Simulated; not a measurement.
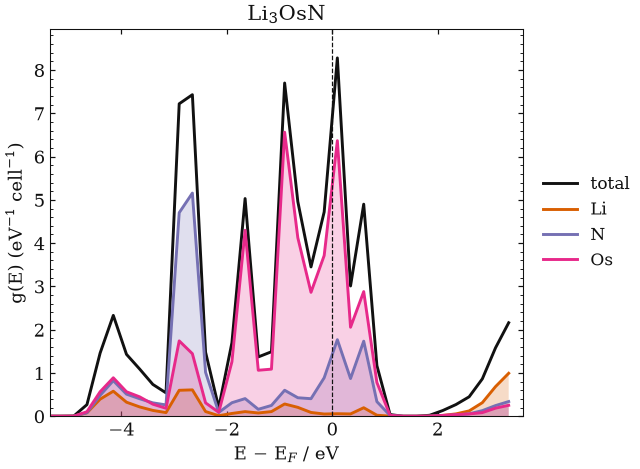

Density of states. Energies are counted from the Fermi level. The partial curves are projected on Löwdin-orthogonalised atomic shells.

System: Li3OsN, space group P1, 5 atoms in the cell; a = 3.76 Å, b = 3.75 Å, c = 3.82 Å, α = 88.60°, β = 90.46°, γ = 88.79°.

Level of theory: DFT with PBE, PAW plane waves, no spin polarisation, 5×5×5 k mesh, Fermi-Dirac smearing of 0.1 eV.

> What is the density of states at the Fermi level?

It is a metal. The density of states at the Fermi level isn't well fixed here: it changes fast, and within 0.3 eV it runs from 4 to 8.3 per eV and cell.

> What carries the states at the Fermi level?

By projected weight, the states within 0.3 eV of the Fermi level are Os (80 %) and N (20 %).

The structure was built from a prototype or by substitution, so it need not be a known phase. The atoms aren't at rest in this cell (largest force 1.7 eV/Å), so the relaxed material can differ. Spin-orbit coupling is left out, which matters for Os. The run has no spin polarisation, and a density of states this high at the Fermi level may favour a magnetic state.

Run time: the run behind this (5 atoms in its input) took 8.8 s (wall time) on 2 threads of Arm Neoverse N1. The command was `dft run input.yaml --threads 2 --pin off --max-ram 2560MiB --backend cpu --events-out ev --progress --plain --runs-dir out`. The host was shared, so the time is rough. The program was a development build.
